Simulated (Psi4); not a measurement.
**CS$_{2}$: geometry relaxation (part 1 of 3)**

The run: geometry relaxation of CS$_{2}$, SMILES S=C=S. Method and program: PBE/6-311++G(2d,2p), RKS (Psi4 1.11).

The geometry comes from this level: PBE0-D4/def2-TZVP.

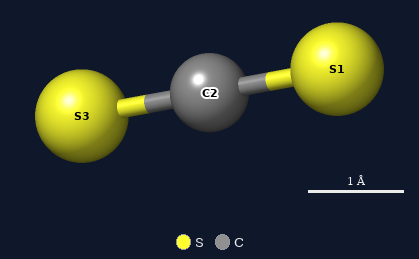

**Figure 1.** The input geometry (ball-and-stick view, seen at an oblique angle; atoms are numbered from 1 in the order of the input). Bond lengths as drawn: C–S 1.55 Å.

### Input file (cs2.inp)
```
memory 1600 mb

molecule m {
  0 1
  S      1.357000    -0.156000     0.729100
  C      0.000000     0.000000     0.000000
  S     -1.357000     0.156000    -0.729100
  symmetry c1
}

set {
  basis 6-311++G(2d,2p)
  puream true
  scf_type pk
  dft_radial_points 99
  dft_spherical_points 590
  g_convergence gau_tight
  geom_maxiter 50
}

opt("pbe")
print_variables()
```

Launch command:
```bash
psi4 cs2.inp cs2.out -n 1
```

### Output
```
Psi4 1.11 release

gradient() will perform analytic gradient computation.

   => Loading Basis Set <=

    Name: 6-311++G(2D,2P)
    Role: ORBITAL
    Keyword: BASIS

         ---------------------------------------------------------
                                   SCF
                              RKS Reference
                        1 Threads,   1525 MiB Core
         ---------------------------------------------------------

  ==> Geometry <==

    Molecular point group: c1
    Full point group: D_inf_h

    Geometry (in Angstrom), charge = 0, multiplicity = 1:

       Center              X                  Y                   Z               Mass
    ------------   -----------------  -----------------  -----------------  -----------------
         S            1.548344861457    -0.000000000000     0.000000000000    31.972071174400
         C            0.000000000000     0.000000000000     0.000000000000    12.000000000000
         S           -1.548344861457     0.000000000000     0.000000000000    31.972071174400

  Running in c1 symmetry.

  Rotational constants: A = ************  B =      0.10997  C =      0.10997 [cm^-1]
  Rotational constants: A = ************  B =   3296.71222  C =   3296.71222 [MHz]
  Nuclear repulsion =  109.366273386320273

  Charge       = 0
  Multiplicity = 1
  Electrons    = 38
  Nalpha       = 19
  Nbeta        = 19

  ==> Algorithm <==

  SCF Algorithm Type is PK.
  DIIS enabled.
  MOM disabled.
  Fractional occupation disabled.
  Guess Type is SAD.
  Energy threshold   = 1.00e-08
  Density threshold  = 1.00e-08
  Integral threshold = 1.00e-12

  ==> Primary Basis <==

  Basis Set: 6-311++G(2D,2P)
    Blend: 6-311++G(2D,2P)
    Number of shells: 41
    Number of basis functions: 97
    Number of Cartesian functions: 103
    Spherical Harmonics?: true
    Max angular momentum: 2

  ==> DFT Potential <==

   => LibXC <=

    Version 7.1.2

   => Composite Functional: PBE <=

    PBE GGA Exchange-Correlation Functional

    Deriv               =              1
    GGA                 =           TRUE
    Meta                =          FALSE

    Exchange Hybrid     =          FALSE
    MP2 Hybrid          =          FALSE

   => Exchange Functionals <=

    1.0000     XC_GGA_X_PBE

   => Correlation Functionals <=

    1.0000     XC_GGA_C_PBE

   => LibXC Density Thresholds  <==

    XC_GGA_C_PBE:  1.00E-12
    XC_GGA_X_PBE:  1.00E-15

   => Molecular Quadrature <=

    Radial Scheme          =       TREUTLER
    Pruning Scheme         =           NONE
    Nuclear Scheme         =       TREUTLER

    Blocking Scheme        =         OCTREE
    BS radius alpha        =              1
    Pruning alpha          =              1
    Radial Points          =             99
    Spherical Points       =            590
    Total Points           =         169886
    Total Blocks           =           1329
    Max Points             =            256
    Max Functions          =             90
    Weights Tolerance      =       1.00E-15

  ==> Integral Setup <==

  Using in-core PK algorithm.
   Calculation information:
      Number of atoms:                   3
      Number of AO shells:              41
      Number of primitives:             72
      Number of atomic orbitals:       103
      Number of basis functions:        97

      Integral cutoff                 1.00e-12
      Number of threads:                 1

  Performing in-core PK
  Using 22595762 doubles for integral storage.
  We computed 327877 shell quartets total.
  Whereas there are 371091 unique shell quartets.

  ==> DiskJK: Disk-Based J/K Matrices <==

    J tasked:                  Yes
    K tasked:                   No
    wK tasked:                  No
    Memory [MiB]:              770
    Schwarz Cutoff:          1E-12

  Cached 100.0% of DFT collocation blocks in 0.365 [GiB].

  Minimum eigenvalue in the overlap matrix is 1.0190285439E-04.
  Reciprocal condition number of the overlap matrix is 1.6506114345E-05.
    Using symmetric orthogonalization.

  ==> Pre-Iterations <==

  SCF Guess: Superposition of Atomic Densities via on-the-fly atomic UHF (no occupation information).

   -------------------------
    Irrep   Nso     Nmo
   -------------------------
     A         97      97
   -------------------------
    Total      97      97
   -------------------------

  ==> Iterations <==

                        Total Energy        Delta E     RMS |[F,P]|

   @RKS iter SAD:  -833.99175849408437   -8.33992e+02   0.00000e+00
   @RKS iter   1:  -833.83628213035797    1.55476e-01   8.95071e-03 DIIS/ADIIS
   @RKS iter   2:  -832.63361480925244    1.20267e+00   1.50421e-02 DIIS/ADIIS
   @RKS iter   3:  -834.08368559273981   -1.45007e+00   3.87042e-03 DIIS/ADIIS
   @RKS iter   4:  -834.14344512550122   -5.97595e-02   7.31968e-04 DIIS/ADIIS
   @RKS iter   5:  -834.14495631510908   -1.51119e-03   3.32886e-04 DIIS/ADIIS
   @RKS iter   6:  -834.14544442973397   -4.88115e-04   1.81459e-05 DIIS
   @RKS iter   7:  -834.14544571238810   -1.28265e-06   5.07848e-06 DIIS
   @RKS iter   8:  -834.14544584377791   -1.31390e-07   8.25958e-07 DIIS
   @RKS iter   9:  -834.14544584720556   -3.42766e-09   6.80917e-08 DIIS
   @RKS iter  10:  -834.14544584722626   -2.06910e-11   8.14074e-09 DIIS
  Energy and wave function converged.

  ==> Post-Iterations <==

   Electrons on quadrature grid:
      Ntotal   =   37.9999998989 ; deviation = -1.011e-07

    Orbital Energies [Eh]
    ---------------------

    Doubly Occupied:

       1A    -88.069783     2A    -88.069778     3A     -9.995687
       4A     -7.706321     5A     -7.706289     6A     -5.727130
       7A     -5.727119     8A     -5.721928     9A     -5.721928
      10A     -5.721926    11A     -5.721926    12A     -0.791773
      13A     -0.710069    14A     -0.464130    15A     -0.392690
      16A     -0.355120    17A     -0.355120    18A     -0.250510
      19A     -0.250510

    Virtual:

      20A     -0.102623    21A     -0.102623    22A     -0.010074
      23A      0.001919    24A      0.020516    25A      0.040225
      26A      0.040225    27A      0.060774    28A      0.066265
      29A      0.066265    30A      0.079799    31A      0.126417
      32A      0.126417    33A      0.141546    34A      0.149102
      35A      0.209501    36A      0.283627    37A      0.283627
      38A      0.287442    39A      0.287442    40A      0.292463
      41A      0.294256    42A      0.294257    43A      0.337775
      44A      0.337775    45A      0.361972    46A      0.361972
      47A      0.387810    48A      0.469010    49A      0.504286
      50A      0.504286    51A      0.646765    52A      0.646765
      53A      0.651714    54A      0.691840    55A      0.691840
      56A      0.754267    57A      0.765818    58A      0.859342
      59A      0.978512    60A      1.183482    61A      1.183482
      62A      1.528306    63A      1.591452    64A      1.591452
      65A      1.643036    66A      1.643036    67A      1.825739
      68A      2.021086    69A      2.021087    70A      2.021665
      71A      2.054710    72A      2.054711    73A      2.071824
      74A      2.071824    75A      2.223264    76A      2.223264
      77A      2.265852    78A      2.466046    79A      2.630373
      80A      2.630373    81A      3.126629    82A      3.126629
      83A      3.314453    84A      3.334761    85A      3.334761
      86A      3.517807    87A      7.820447    88A      8.118823
      89A     17.037393    90A     17.037393    91A     17.062098
      92A     17.062098    93A     17.321290    94A     17.522089
      95A     23.183017    96A    188.338522    97A    188.749773

    Final Occupation by Irrep:
              A
    DOCC [    19 ]
    NA   [    19 ]
    NB   [    19 ]

  @RKS Final Energy:  -834.14544584722626

   => Energetics <=

    Nuclear Repulsion Energy =            109.3662733863202732
    One-Electron Energy =               -1368.1688311225641428
    Two-Electron Energy =                 481.0347501849958007
    DFT Exchange-Correlation Energy =     -56.3776382959781373
    Empirical Dispersion Energy =           0.0000000000000000
    VV10 Nonlocal Energy =                  0.0000000000000000
    Total Energy =                       -834.1454458472262559

Computation Completed

Properties will be evaluated at   0.000000,   0.000000,   0.000000 [a0]

Properties computed using the SCF density matrix

 Multipole Moments:

 ------------------------------------------------------------------------------------
     Multipole            Electronic (a.u.)      Nuclear  (a.u.)        Total (a.u.)
 ------------------------------------------------------------------------------------

 L = 1.  Multiply by 2.5417464519 to convert [e a0] to [Debye]
 Dipole X            :          0.0000000            0.0000000            0.0000000
 Dipole Y            :         -0.0000000            0.0000000           -0.0000000
 Dipole Z            :         -0.0000000            0.0000000           -0.0000000
 Magnitude           :                                                    0.0000000

 ------------------------------------------------------------------------------------

	total time  =          7 seconds =       0.12 minutes

         ------------------------------------------------------------
                                   SCF GRAD
         ------------------------------------------------------------

  ==> Geometry <==

    Molecular point group: c1
    Full point group: D_inf_h

    Geometry (in Angstrom), charge = 0, multiplicity = 1:

       Center              X                  Y                   Z               Mass
    ------------   -----------------  -----------------  -----------------  -----------------
         S            1.548344861457    -0.000000000000     0.000000000000    31.972071174400
         C            0.000000000000     0.000000000000     0.000000000000    12.000000000000
         S           -1.548344861457     0.000000000000     0.000000000000    31.972071174400

  Nuclear repulsion =  109.366273386320273

  ==> Basis Set <==

  Basis Set: 6-311++G(2D,2P)
    Blend: 6-311++G(2D,2P)
    Number of shells: 41
    Number of basis functions: 97
    Number of Cartesian functions: 103
    Spherical Harmonics?: true
    Max angular momentum: 2

  ==> DirectJKGrad: Integral-Direct SCF Gradients <==

    Gradient:                    1
    J tasked:                  Yes
    K tasked:                   No
    wK tasked:                  No
    Integrals threads:           1
    Schwarz Cutoff:          1E-12

   => Molecular Quadrature <=

    Radial Scheme          =       TREUTLER
    Pruning Scheme         =           NONE
    Nuclear Scheme         =       TREUTLER

    Blocking Scheme        =         OCTREE
    BS radius alpha        =              1
    Pruning alpha          =              1
    Radial Points          =             99
    Spherical Points       =            590
    Total Points           =         169886
    Total Blocks           =           1329
    Max Points             =            256
    Max Functions          =             90
    Weights Tolerance      =       1.00E-15

  -Total Gradient:
     Atom            X                  Y                   Z
    ------   -----------------  -----------------  -----------------
       1       -0.019010780557     0.000000000000    -0.000000000000
       2       -0.000000000557    -0.000000000000    -0.000000000000
       3        0.019010781115    -0.000000000000     0.000000000000

	total time  =          3 seconds =       0.05 minutes

    			-----------------------------------------

    			 OPTKING 3.0: for geometry optimizations

    			        with contributions from

    			-----------------------------------------

	                            ===> Fragment 1 <==

	 Z (Atomic Numbers)          Masses                          Geom
	      16.000000            31.972071          2.92594774 -0.00000000  0.00000000
	       6.000000            12.000000          0.00000000  0.00000000  0.00000000
	      16.000000            31.972071         -2.92594774  0.00000000  0.00000000

	 - Coordinate -           - BOHR/RAD -       - ANG/DEG -
	 R(1,2)           =         2.925948           1.548345
	 R(2,3)           =         2.925948           1.548345
	 L(1,2,3)         =         3.141593         180.000000
	 l(1,2,3)         =         3.141593         180.000000

	        --- Internal Coordinate Step in ANG or DEG, aJ/ANG or AJ/DEG ---
	-------------------------------------------------------------------------------
	           Coordinate      Previous         Force          Change          New
	           ----------      --------        ------          ------        ------
	               R(1,2)       1.54834        0.15662        0.01603       1.56437
	               R(2,3)       1.54834        0.15662        0.01603       1.56437
	             L(1,2,3)     180.00000        0.00000        0.00000     180.00000
	             l(1,2,3)     180.00000       -0.00000       -0.00000     180.00000
	-------------------------------------------------------------------------------

	                                 ==> Convergence Check <==

	Measures of convergence in internal coordinates in au.

	Criteria marked as inactive (o), active & met (*), and active & unmet ( ).

	----------------------------------------------------------------------------------------------~
	   Step    Total Energy     Delta E     Max Force     RMS Force      Max Disp      RMS Disp   ~
	----------------------------------------------------------------------------------------------~
	  Convergence Criteria              o    1.50e-05 *    1.00e-05 *    6.00e-05 *    4.00e-05 *~
	----------------------------------------------------------------------------------------------~
	     1    -834.14544585   -8.34e+02 o    1.90e-02      1.34e-02      3.03e-02      2.14e-02    ~
	----------------------------------------------------------------------------------------------

Next Geometry in Ang
	Fragment 1 (Ang)

	    S   1.5643702109  -0.0000000000  -0.0000000000
	    C   0.0000000002   0.0000000000   0.0000000000
	    S  -1.5643702110  -0.0000000000  -0.0000000000

    Structure for next step:
    Molecular point group: c1
    Full point group: D_inf_h

    Geometry (in Angstrom), charge = 0, multiplicity = 1:

    S            1.564370210927    -0.000000000000    -0.000000000000
    C            0.000000000198     0.000000000000     0.000000000000
    S           -1.564370211001    -0.000000000000    -0.000000000000

gradient() will perform analytic gradient computation.

  ==> Geometry <==

    Molecular point group: c1
    Full point group: D_inf_h

    Geometry (in Angstrom), charge = 0, multiplicity = 1:

       Center              X                  Y                   Z               Mass
    ------------   -----------------  -----------------  -----------------  -----------------
         S            1.564370210927    -0.000000000000    -0.000000000000    31.972071174400
         C            0.000000000198     0.000000000000     0.000000000000    12.000000000000
         S           -1.564370211001    -0.000000000000    -0.000000000000    31.972071174400

  Running in c1 symmetry.

  Rotational constants: A = ************  B =      0.10773  C =      0.10773 [cm^-1]
  Rotational constants: A = ************  B =   3229.51538  C =   3229.51538 [MHz]
  Nuclear repulsion =  108.245929401850432

  Charge       = 0
  Multiplicity = 1
  Electrons    = 38
  Nalpha       = 19
  Nbeta        = 19

  ==> Algorithm <==

  SCF Algorithm Type is PK.
  DIIS enabled.
  MOM disabled.
  Fractional occupation disabled.
  Guess Type is READ.
  Energy threshold   = 1.00e-08
  Density threshold  = 1.00e-08
  Integral threshold = 1.00e-12

   => Molecular Quadrature <=
```

The Psi4 run behind this (3 atoms in its input) took 36 s of wall time on one thread of AMD EPYC 7R43 (Zen 3). The host was shared with other jobs, which can slow a run.
